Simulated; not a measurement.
# B₂ClFH₃NOSi (SMILES N[Si]1(F)OBB1Cl): what the fields show

The calculation's input:

```
crystal:
  periodic: [false, false, false]
  atoms:
    - { symbol: "N", position_ang: [-1.7357, -0.2868, 0.502] }
    - { symbol: Si, position_ang: [-0.134, 0.4359, 0.5245] }
    - { symbol: F, position_ang: [0.2381, 1.2411, 1.9403] }
    - { symbol: O, position_ang: [0.2896, 1.3418, -0.8599] }
    - { symbol: B, position_ang: [1.1694, 0.3837, -1.5361] }
    - { symbol: B, position_ang: [1.1726, -0.6733, -0.175] }
    - { symbol: Cl, position_ang: [1.8492, -2.3705, 0.2008] }
    - { symbol: H, position_ang: [-2.13441, 0.01307, -0.47193] }
    - { symbol: H, position_ang: [-1.64419, -1.31447, 0.43826] }
    - { symbol: H, position_ang: [1.4783, 0.2103, -2.6202] }
basis:
  gaussian: { orbitals: def2-SVP }
hamiltonian:
  xc: lda
relax:
  f_tol: 0.015
  max_steps: 40
output:
  orbitals: {}
```

Launched as:

```sh
dft run input.yaml --threads 2 --pin off --max-ram 3072MiB --backend cpu --events-out ev --progress --plain --runs-dir out
```

The fields are those of the relaxed geometry.

Level of theory: RKS LDA/def2-SVP.

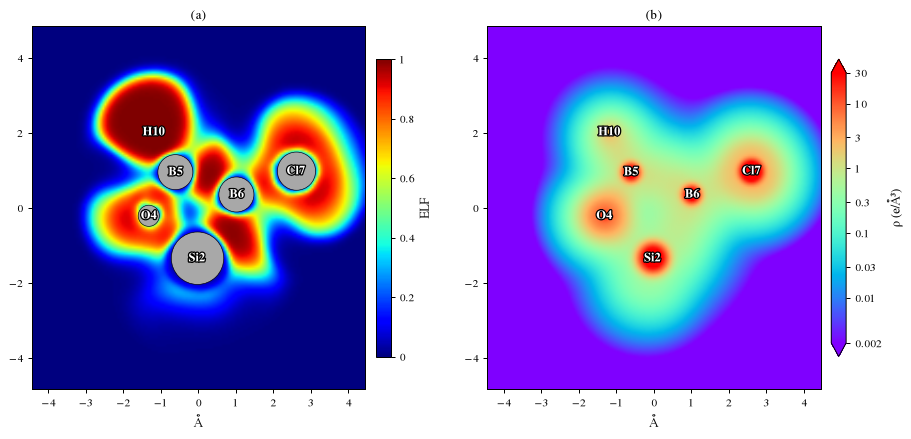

Figure 1. (a) electron localisation function; (b) total electron density on the plane of atoms Si2, B6 and Cl7. Grey discs cover the atomic cores in the ELF map.

Q: Describe what can be read from this map.

A:
- The plane passes through Si, O, B, Cl and H nuclei.
- B–O (1.37 Å): ρ at the midpoint is about 2.1 e/Å³; the ELF peaks at about 0.90 between the atoms; a shared but strongly polarised pair.
- B–Cl (1.72 Å): ρ is about 1.4 e/Å³ halfway; the ELF peaks at about 0.90 between the atoms; a shared but strongly polarised pair.
- Si–O (1.73 Å): the density is about 0.97 e/Å³ at the midpoint; the ELF peaks at about 0.90 between the atoms; a shared but strongly polarised pair.
- B–B (1.73 Å): ρ is about 0.98 e/Å³ halfway; the ELF peaks at about 1 between the atoms: a covalent bond.
- Si–B (1.99 Å): the density is about 0.76 e/Å³ at the midpoint; the ELF peaks at about 0.95 between the atoms: a shared electron pair.
- The ELF also peaks beside O4 and Cl7, away from the bonds: lone-pair regions.

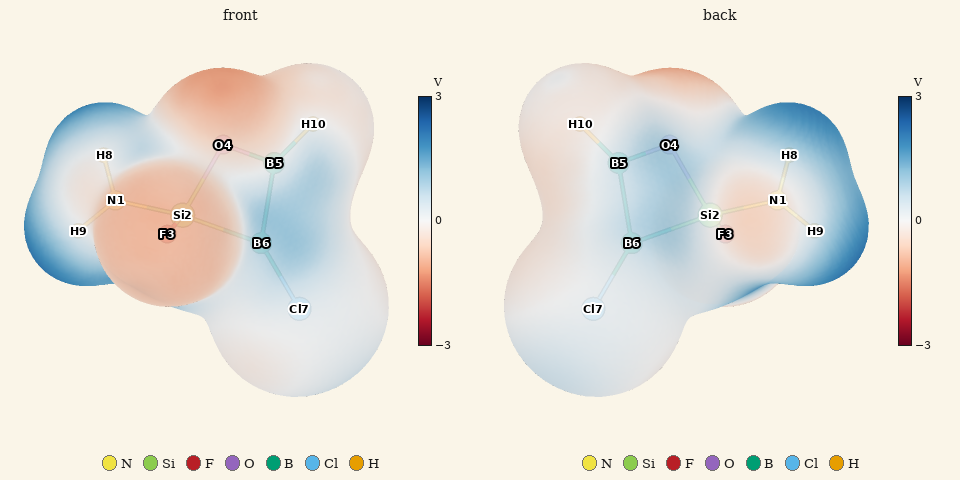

Figure 2. The electrostatic potential painted on the density surface at 0.002 e/bohr³, seen from the front and from behind; red is negative and blue positive.

Q: Describe the electrostatic potential map.

A: The most negative region (about −1.2 V, or −28 kcal/mol for a unit charge) lies over O4, the most positive (about +2.0 V, or +46 kcal/mol for a unit charge) over H8 and H9. Cl7 shows a σ-hole: about +0.5 V, or +12 kcal/mol for a unit charge at the tip opposite its bond, against about 0.0 V on its flanks. O4 is a likely acceptor of a hydrogen bond.

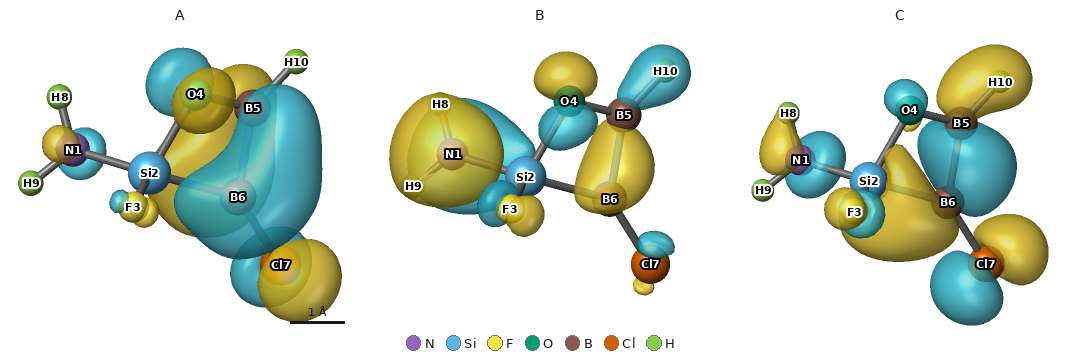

Figure 3. Three frontier orbitals at ±0.1 Å⁻³ᐟ² (yellow and cyan are the two phases), in no order.

Q: Order the three orbitals by energy and name them.

A: B is the HOMO−1 (−6.69 eV). Its weight (Hirshfeld) is mainly on N1 (about 60 %) and O4 (about 5 %). C is the HOMO (−5.70 eV). It lies mainly on B6 (about 25 %), B5 (about 20 %), Cl7 (about 20 %), Si2 (about 15 %) and N1 (about 5 %). A is the LUMO (−3.92 eV). Its weight (Hirshfeld) is mainly on B6 (about 40 %), B5 (about 20 %), Cl7 (about 15 %) and O4 (about 10 %).

Q: What is the HOMO–LUMO gap?

A: 1.78 eV between the orbital energies.

Timing: a run of the LDA/def2-SVP relaxation behind this (10 atoms in its input) took 69 s (wall time) on 2 threads of Arm Neoverse V1. The host was shared with other jobs. The program was a development build.
